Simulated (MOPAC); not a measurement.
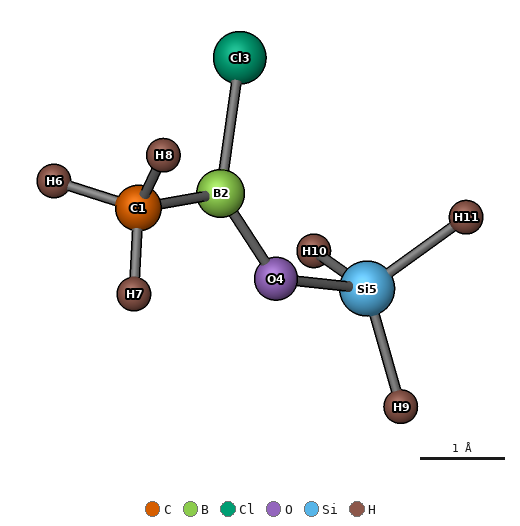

*The starting structure (ball-and-stick view, seen at a tilt; atoms are numbered from 1 in the order of the input).*

Bond lengths as drawn: B–C 1.57 Å, B–Cl 1.78 Å, B–O 1.33 Å, C–H 1.08 to 1.10 Å, H–Si 1.47 to 1.50 Å and O–Si 1.67 Å.

# CH$_{6}$BClOSi: geometry relaxation (part 1 of 3)

- system: CH$_{6}$BClOSi
- method: PM6-DH+, closed shell, dispersion DH+ (MOPAC 23.2.5)

The atoms were displaced at random from an optimised geometry.

## Log
```
MOPAC v23.2.5
PM6-DH+ CALCULATION RESULTS

 *  PM6-DH+    - CORRECT DISPERSION AND HYDROGEN BOND TERMS USING PM6-DH+
 *  PRECISE    - TIGHTER CRITERIA TO BE USED
 *  THREADS=1  - MULTI-THREADING NOT USED
 *  CYCLES=    - DO A MAXIMUM OF 300 STEPS
 *  GNORM      - EXIT WHEN GRADIENT NORM DROPS BELOW 0.020
 *  AUX        - OUTPUT AUXILIARY INFORMATION
 *  DISP       - PRINT DISPERSION AND HYDROGEN BOND ENERGIES
 *  MULLIK     - THE MULLIKEN ANALYSIS TO BE PERFORMED
PM6-DH+ CYCLES=300 MULLIK PRECISE DISP GNORM=0.02 AUX(PRECISION=6) THREADS=1
 CH6BClOSi

   ATOM   CHEMICAL          X               Y               Z
  NUMBER   SYMBOL      (ANGSTROMS)     (ANGSTROMS)     (ANGSTROMS)

     1       C         -0.75001100  *  -0.98946000  *   1.66569200  *
     2       B          0.03180000  *  -0.56080200  *   0.37753200  *
     3      Cl          1.25399000  *  -1.66857700  *  -0.28956000  *
     4       O         -0.18057200  *   0.60008500  *  -0.23130800  *
     5      Si          0.47692700  *   1.30958800  *  -1.58667800  *
     6       H         -0.05374800  *  -1.16053800  *   2.49787800  *
     7       H         -1.46505000  *  -0.23562600  *   1.97251800  *
     8       H         -1.25955600  *  -1.92980300  *   1.50318700  *
     9       H         -0.19328900  *   2.60927800  *  -1.76619200  *
    10       H          1.95531600  *   1.50274300  *  -1.40064200  *
    11       H          0.22835900  *   0.43370100  *  -2.76780800  *

          CARTESIAN COORDINATES

    NO.       ATOM           X           Y           Z

     1         C         -0.7500     -0.9895      1.6657
     2         B          0.0318     -0.5608      0.3775
     3        Cl          1.2540     -1.6686     -0.2896
     4         O         -0.1806      0.6001     -0.2313
     5        Si          0.4769      1.3096     -1.5867
     6         H         -0.0537     -1.1605      2.4979
     7         H         -1.4650     -0.2356      1.9725
     8         H         -1.2596     -1.9298      1.5032
     9         H         -0.1933      2.6093     -1.7662
    10         H          1.9553      1.5027     -1.4006
    11         H          0.2284      0.4337     -2.7678

 "Third-Generation Hydrogen-Bonding Corrections for Semiempirical QM Methods and Force Fields"

           Empirical Formula: C H6 O B Cl Si  =    11 atoms

      MOLECULAR POINT GROUP   :   Cs

      RHF CALCULATION, NO. OF DOUBLY OCCUPIED LEVELS = 15

          Geometry optimization using EF

          *********************************************
          *                                           *
          *                 WARNING                   *
          *                                           *
          *********************************************

          Dispersion parameters missing for Silicon

          *********************************************
          *                                           *
          *              END OF WARNING               *
          *                                           *
          *********************************************

          DIAGONAL MATRIX USED AS START HESSIAN
```

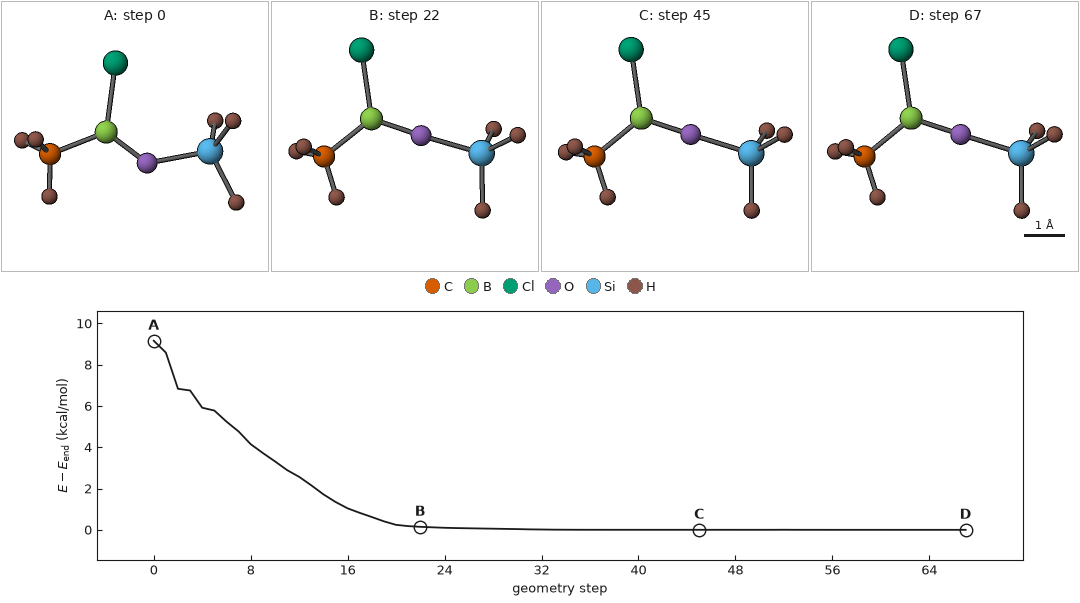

*Frames of the relaxation (ball-and-stick view, seen at a tilt) above the curves, on which the letters mark them (steps are counted from 0).*

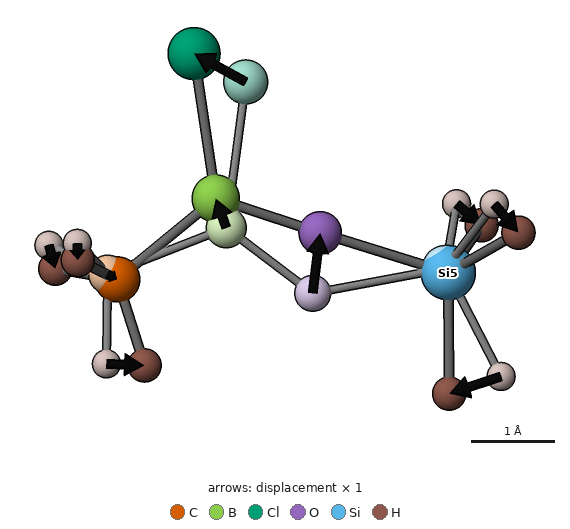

*Start (faint) and end (solid) with the displacements as black arrows, at true length (ball-and-stick view, seen at a tilt). The two geometries are laid on each other by the best rigid fit.*

After 67 geometry steps the energy has fallen by 9.16 kcal/mol. Largest force component: 1.7 eV/Å at the start, 0.00045 eV/Å at the end. The atom that moves furthest after the best rigid fit is O4 (0.74 Å). By element the largest moves are O 0.74 Å, Cl 0.72 Å, H 0.66 Å, B 0.38 Å, C 0.13 Å, Si 0.06 Å. Distances before and after: Si5–H10 1.503 → 1.463 Å, Si5–H11 1.491 → 1.463 Å, B2–O4 1.328 → 1.353 Å, O4–Si5 1.665 → 1.650 Å. Among the angles that change: B2–O4–Si5 133.0° → 179.0°, Cl3–B2–O4 118.8° → 116.5°, O4–Si5–H10 110.0° → 108.0°. (Atoms are counted from 1 in the order of the input.)

```
 CYCLE:     1 TIME:   0.016 TIME LEFT:  2.00D  GRAD.:    74.017 HEAT: -136.8308
 CYCLE:     2 TIME:   0.012 TIME LEFT:  2.00D  GRAD.:    81.845 HEAT: -137.4054
 CYCLE:     3 TIME:   0.016 TIME LEFT:  2.00D  GRAD.:    33.323 HEAT: -139.1593
 CYCLE:     4 TIME:   0.004 TIME LEFT:  2.00D  GRAD.:    40.944 HEAT: -139.2404
 CYCLE:     5 TIME:   0.008 TIME LEFT:  2.00D  GRAD.:    12.971 HEAT: -140.0766
 CYCLE:     6 TIME:   0.008 TIME LEFT:  2.00D  GRAD.:    25.486 HEAT: -140.2128
 CYCLE:     7 TIME:   0.008 TIME LEFT:  2.00D  GRAD.:    19.849 HEAT: -140.7485
 CYCLE:     8 TIME:   0.008 TIME LEFT:  2.00D  GRAD.:    17.422 HEAT: -141.2257
 CYCLE:     9 TIME:   0.008 TIME LEFT:  2.00D  GRAD.:    15.899 HEAT: -141.8434
 CYCLE:    10 TIME:   0.004 TIME LEFT:  2.00D  GRAD.:    14.175 HEAT: -142.2698
 CYCLE:    11 TIME:   0.008 TIME LEFT:  2.00D  GRAD.:    13.869 HEAT: -142.6747
 CYCLE:    12 TIME:   0.008 TIME LEFT:  2.00D  GRAD.:    14.523 HEAT: -143.0975
 CYCLE:    13 TIME:   0.008 TIME LEFT:  2.00D  GRAD.:    12.642 HEAT: -143.4268
 CYCLE:    14 TIME:   0.004 TIME LEFT:  2.00D  GRAD.:    14.149 HEAT: -143.8363
 CYCLE:    15 TIME:   0.008 TIME LEFT:  2.00D  GRAD.:    17.947 HEAT: -144.2739
 CYCLE:    16 TIME:   0.008 TIME LEFT:  2.00D  GRAD.:    17.085 HEAT: -144.6428
 CYCLE:    17 TIME:   0.008 TIME LEFT:  2.00D  GRAD.:    10.920 HEAT: -144.9531
 CYCLE:    18 TIME:   0.008 TIME LEFT:  2.00D  GRAD.:    10.682 HEAT: -145.1717
 CYCLE:    19 TIME:   0.008 TIME LEFT:  2.00D  GRAD.:    11.648 HEAT: -145.3738
 CYCLE:    20 TIME:   0.004 TIME LEFT:  2.00D  GRAD.:    10.044 HEAT: -145.5837
 CYCLE:    21 TIME:   0.008 TIME LEFT:  2.00D  GRAD.:     6.106 HEAT: -145.7526
 CYCLE:    22 TIME:   0.008 TIME LEFT:  2.00D  GRAD.:     4.806 HEAT: -145.8137
 CYCLE:    23 TIME:   0.008 TIME LEFT:  2.00D  GRAD.:     3.922 HEAT: -145.8478
 CYCLE:    24 TIME:   0.008 TIME LEFT:  2.00D  GRAD.:     2.994 HEAT: -145.8722
 CYCLE:    25 TIME:   0.004 TIME LEFT:  2.00D  GRAD.:     2.617 HEAT: -145.8947
 CYCLE:    26 TIME:   0.008 TIME LEFT:  2.00D  GRAD.:     2.429 HEAT: -145.9089
 CYCLE:    27 TIME:   0.008 TIME LEFT:  2.00D  GRAD.:     2.350 HEAT: -145.9194
 CYCLE:    28 TIME:   0.008 TIME LEFT:  2.00D  GRAD.:     2.130 HEAT: -145.9291
 CYCLE:    29 TIME:   0.008 TIME LEFT:  2.00D  GRAD.:     2.053 HEAT: -145.9387
 CYCLE:    30 TIME:   0.008 TIME LEFT:  2.00D  GRAD.:     2.215 HEAT: -145.9484
 CYCLE:    31 TIME:   0.004 TIME LEFT:  2.00D  GRAD.:     2.337 HEAT: -145.9584
 CYCLE:    32 TIME:   0.008 TIME LEFT:  2.00D  GRAD.:     2.117 HEAT: -145.9710
 CYCLE:    33 TIME:   0.008 TIME LEFT:  2.00D  GRAD.:     1.579 HEAT: -145.9776
 CYCLE:    34 TIME:   0.008 TIME LEFT:  2.00D  GRAD.:     1.709 HEAT: -145.9856
 CYCLE:    35 TIME:   0.008 TIME LEFT:  2.00D  GRAD.:     1.083 HEAT: -145.9879
 CYCLE:    36 TIME:   0.008 TIME LEFT:  2.00D  GRAD.:     0.707 HEAT: -145.9906
 CYCLE:    37 TIME:   0.004 TIME LEFT:  2.00D  GRAD.:     0.417 HEAT: -145.9912
 CYCLE:    38 TIME:   0.008 TIME LEFT:  2.00D  GRAD.:     0.294 HEAT: -145.9916
 CYCLE:    39 TIME:   0.008 TIME LEFT:  2.00D  GRAD.:     0.243 HEAT: -145.9917
 CYCLE:    40 TIME:   0.012 TIME LEFT:  2.00D  GRAD.:     0.185 HEAT: -145.9919
 CYCLE:    41 TIME:   0.008 TIME LEFT:  2.00D  GRAD.:     0.125 HEAT: -145.9920
 CYCLE:    42 TIME:   0.012 TIME LEFT:  2.00D  GRAD.:     0.076 HEAT: -145.9920
 CYCLE:    43 TIME:   0.008 TIME LEFT:  2.00D  GRAD.:     0.051 HEAT: -145.9920
 CYCLE:    44 TIME:   0.012 TIME LEFT:  2.00D  GRAD.:     0.049 HEAT: -145.9921
 CYCLE:    45 TIME:   0.012 TIME LEFT:  2.00D  GRAD.:     0.052 HEAT: -145.9921
 CYCLE:    46 TIME:   0.008 TIME LEFT:  2.00D  GRAD.:     0.065 HEAT: -145.9921
 CYCLE:    47 TIME:   0.012 TIME LEFT:  2.00D  GRAD.:     0.056 HEAT: -145.9921
 CYCLE:    48 TIME:   0.008 TIME LEFT:  2.00D  GRAD.:     0.074 HEAT: -145.9921
 CYCLE:    49 TIME:   0.008 TIME LEFT:  2.00D  GRAD.:     0.055 HEAT: -145.9921
 CYCLE:    50 TIME:   0.008 TIME LEFT:  2.00D  GRAD.:     0.050 HEAT: -145.9921
 CYCLE:    51 TIME:   0.004 TIME LEFT:  2.00D  GRAD.:     0.053 HEAT: -145.9921
 CYCLE:    52 TIME:   0.008 TIME LEFT:  2.00D  GRAD.:     0.072 HEAT: -145.9922
 CYCLE:    53 TIME:   0.008 TIME LEFT:  2.00D  GRAD.:     1.507 HEAT: -145.9895
 CYCLE:    54 TIME:   0.008 TIME LEFT:  2.00D  GRAD.:     0.225 HEAT: -145.9926
 CYCLE:    55 TIME:   0.008 TIME LEFT:  2.00D  GRAD.:     0.170 HEAT: -145.9927
 CYCLE:    56 TIME:   0.008 TIME LEFT:  2.00D  GRAD.:     1.011 HEAT: -145.9929
 CYCLE:    57 TIME:   0.008 TIME LEFT:  2.00D  GRAD.:     0.305 HEAT: -145.9933
 CYCLE:    58 TIME:   0.004 TIME LEFT:  2.00D  GRAD.:     0.198 HEAT: -145.9936
 CYCLE:    59 TIME:   0.008 TIME LEFT:  2.00D  GRAD.:     0.091 HEAT: -145.9936
 CYCLE:    60 TIME:   0.008 TIME LEFT:  2.00D  GRAD.:     0.086 HEAT: -145.9936
 CYCLE:    61 TIME:   0.008 TIME LEFT:  2.00D  GRAD.:     0.062 HEAT: -145.9937
 CYCLE:    62 TIME:   0.008 TIME LEFT:  2.00D  GRAD.:     0.040 HEAT: -145.9937
 CYCLE:    63 TIME:   0.004 TIME LEFT:  2.00D  GRAD.:     0.030 HEAT: -145.9937
 CYCLE:    64 TIME:   0.008 TIME LEFT:  2.00D  GRAD.:     0.022 HEAT: -145.9937
 CYCLE:    65 TIME:   0.004 TIME LEFT:  2.00D  GRAD.:     0.021 HEAT: -145.9937
 CYCLE:    66 TIME:   0.008 TIME LEFT:  2.00D  GRAD.:     0.020 HEAT: -145.9937
 CYCLE:    67 TIME:   0.008 TIME LEFT:  2.00D  GRAD.:     0.028 HEAT: -145.9937
 CYCLE:    68 TIME:   0.008 TIME LEFT:  2.00D  GRAD.:     0.020 HEAT: -145.9937

     GRADIENT =  0.01977 IS LESS THAN CUTOFF =  0.02000

 -------------------------------------------------------------------------------
 PM6-DH+ CYCLES=300 MULLIK PRECISE DISP GNORM=0.02 AUX(PRECISION=6) THREADS=1
 CH6BClOSi

     GEOMETRY OPTIMISED USING EIGENVECTOR FOLLOWING (EF).
     SCF FIELD WAS ACHIEVED

                              PM6-DH+ CALCULATION

          FINAL HEAT OF FORMATION =       -145.99367 KCAL/MOL =    -610.83751 KJ/MOL

          TOTAL ENERGY            =     -20348.26616 KCAL/MOL = ELECTRONIC ENERGY + CORE-CORE REPULSION
          ENERGY OF ATOMS         =      20202.79474 KCAL/MOL
                              SUM =       -145.47142 KCAL/MOL
          DISPERSION ENERGY       =         -0.52224 KCAL/MOL
                              SUM =       -145.99367 KCAL/MOL = FINAL HEAT OF FORMATION

          TOTAL ENERGY            =       -882.38433 EV
          ELECTRONIC ENERGY       =      -2770.63557 EV
          CORE-CORE REPULSION     =       1888.25123 EV
          COSMO AREA              =        150.27 SQUARE ANGSTROMS
          COSMO VOLUME            =        142.25 CUBIC ANGSTROMS

          GRADIENT NORM           =          0.01977          =       0.00596 PER ATOM
          IONIZATION POTENTIAL    =         10.838828 EV
          HOMO LUMO ENERGIES (EV) =        -10.839 -0.124
          NO. OF FILLED LEVELS    =         15
          MOLECULAR WEIGHT        =        108.4063         POINT GROUP:  Cs

          MOLECULAR DIMENSIONS (Angstroms)

            Atom       Atom       Distance
            H    10    H     8     5.77241
            H     9   Cl     3     4.44848
            H    11    H     6     3.78645

          SCF CALCULATIONS        =         71

          WALL-CLOCK TIME         =      0.539 SECONDS
          COMPUTATION TIME        =      0.470 SECONDS

   ATOM   CHEMICAL          X               Y               Z
  NUMBER   SYMBOL      (ANGSTROMS)     (ANGSTROMS)     (ANGSTROMS)

     1       C         -0.77678039  *  -0.78817729  *   1.56596989  *
     2       B          0.17699417  *  -0.73575045  *   0.33163196  *
     3      Cl          1.27046505  *  -2.08709261  *  -0.00915911  *
     4       O          0.22752781  *   0.31115762  *  -0.52384429  *
     5      Si          0.31007938  *   1.57551894  *  -1.58152281  *
     6       H         -0.18255857  *  -0.83233655  *   2.48329474  *
     7       H         -1.42943048  *   0.08526723  *   1.60627634  *
     8       H         -1.38968883  *  -1.69264282  *   1.52213769  *
     9       H         -0.60248306  *   2.61625056  *  -1.10643984  *
    10       H          1.68961622  *   2.06320000  *  -1.59750829  *
    11       H         -0.09943676  *   1.08763998  *  -2.89895420  *

                             CARTESIAN COORDINATES

   1    C       -0.776780392    -0.788177286     1.565969893
   2    B        0.176994173    -0.735750445     0.331631957
   3   Cl        1.270465051    -2.087092612    -0.009159108
   4    O        0.227527806     0.311157621    -0.523844289
   5   Si        0.310079375     1.575518945    -1.581522813
   6    H       -0.182558567    -0.832336550     2.483294744
   7    H       -1.429430478     0.085267233     1.606276339
   8    H       -1.389688831    -1.692642822     1.522137690
   9    H       -0.602483056     2.616250562    -1.106439838
  10    H        1.689616223     2.063200000    -1.597508286
  11    H       -0.099436758     1.087639981    -2.898954199

           Empirical Formula: C H6 O B Cl Si  =    11 atoms

      MOLECULAR POINT GROUP   :   Cs

                  EIGENVALUES
 -29.95122 -26.16063 -25.13456 -21.17218 -16.87469 -16.04784 -15.52466 -14.82962
 -13.84947 -13.49303 -12.01996 -11.47827 -11.21483 -11.17488 -10.83883  -0.12437
   0.42258   0.43031   0.87176   0.88341   1.84804   2.23361   2.46609   3.56775
   4.29200   4.70016   4.71260   4.98919   5.58528   5.70994   6.70242  89.77840
  89.84614  89.98291  90.34720  90.35693

              NET ATOMIC CHARGES AND DIPOLE CONTRIBUTIONS

  ATOM NO.   TYPE          CHARGE      No. of ELECS.   s-Pop       p-Pop       d-Pop
    1          C          -0.604841        4.6048     1.09478     3.51006
    2          B           0.538728        2.4613     0.93872     1.52255
    3         Cl          -0.227929        7.2279     1.99207     5.23257     0.00329
    4          O          -0.511556        6.5116     1.58797     4.92358
    5         Si           0.323714        3.6763     1.16510     1.67296     0.83823
    6          H           0.178681        0.8213     0.82132
    7          H           0.170968        0.8290     0.82903
    8          H           0.178354        0.8216     0.82165
    9          H          -0.016777        1.0168     1.01678
   10          H          -0.014583        1.0146     1.01458
   11          H          -0.014759        1.0148     1.01476
 DIPOLE           X         Y         Z       TOTAL
 POINT-CHG.    -1.337     1.829     0.308     2.287
 HYBRID         0.038    -0.643     0.449     0.785
 SUM           -1.299     1.186     0.756     1.915

          ATOMIC ORBITAL ELECTRON POPULATIONS

     Atom    s        px        py        pz      x^2-y^2     xz        z^2       yz        xy
    1  C   1.09478   1.16653   1.18519   1.15834
    2  B   0.93872   0.46484   0.52060   0.53710
    3 Cl   1.99207   1.70834   1.58943   1.93481   0.00078   0.00050   0.00041   0.00054   0.00105
    4  O   1.58797   1.76310   1.54414   1.61635
    5 Si   1.16510   0.68538   0.45972   0.52786   0.12489   0.08182   0.25017   0.14330   0.23804
    6  H   0.82132
    7  H   0.82903
    8  H   0.82165
    9  H   1.01678
   10  H   1.01458
   11  H   1.01476

           MULLIKEN POPULATION ANALYSIS

        MULLIKEN POPULATIONS AND CHARGES

      NO.  ATOM   POPULATION      CHARGE
        1    C     4.784967     -0.784967
        2    B     2.396754      0.603246
        3   Cl     7.199541     -0.199541
        4    O     6.622966     -0.622966
        5   Si     3.561886      0.438114
        6    H     0.780810      0.219190
        7    H     0.785112      0.214888
        8    H     0.781012      0.218988
        9    H     1.030634     -0.030634
       10    H     1.028021     -0.028021
       11    H     1.028299     -0.028299

 *                    *
 * JOB ENDED NORMALLY *
 *                    *

 TOTAL JOB TIME:             0.54 SECONDS

 == MOPAC DONE ==
```

## Trajectory as extended XYZ (Å, eV, eV/Å), 43 of the 68 frames kept, from step=0 to step=67
```
11
Properties=species:S:1:pos:R:3:forces:R:3 step=0 energy=-5.93355
C    -0.7500   -0.9895    1.6657    0.3994   0.0090   0.0934
B     0.0318   -0.5608    0.3775   -0.4419  -1.3011   1.5654
Cl    1.2540   -1.6686   -0.2896    0.1153  -0.1613  -0.0246
O    -0.1806    0.6001   -0.2313    0.0120   0.3165  -0.2206
Si    0.4769    1.3096   -1.5867    0.8038   1.1516  -1.6984
H    -0.0537   -1.1605    2.4979    0.0199   0.0644  -0.1079
H    -1.4650   -0.2356    1.9725   -0.1436   0.1569  -0.0096
H    -1.2596   -1.9298    1.5032   -0.1786  -0.2322  -0.1200
H    -0.1933    2.6093   -1.7662    0.0154  -0.1261   0.1007
H     1.9553    1.5027   -1.4006   -0.6042  -0.0834   0.0405
H     0.2284    0.4337   -2.7678    0.0026   0.2056   0.3811
11
Properties=species:S:1:pos:R:3:forces:R:3 step=2 energy=-6.03452
C    -0.7547   -1.0051    1.6982   -0.0615   0.0852  -0.5095
B     0.0232   -0.5838    0.4140   -0.2450   0.2085   0.1383
Cl    1.2531   -1.6738   -0.2868    0.0275  -0.1444   0.0833
O    -0.1771    0.5898   -0.2361    0.6073  -0.1714  -0.5621
Si    0.4900    1.3484   -1.6339   -0.0083  -0.3166   0.5688
H    -0.0542   -1.1628    2.4967    0.2636  -0.0789   0.4288
H    -1.4709   -0.2342    1.9708   -0.1168   0.0378   0.0913
H    -1.2666   -1.9446    1.4928   -0.1214  -0.0950   0.0624
H    -0.1960    2.6118   -1.7574   -0.1555   0.3509  -0.0745
H     1.9385    1.5026   -1.3942   -0.1551   0.0848  -0.0632
H     0.2281    0.4432   -2.7495   -0.0349   0.0390  -0.1637
```
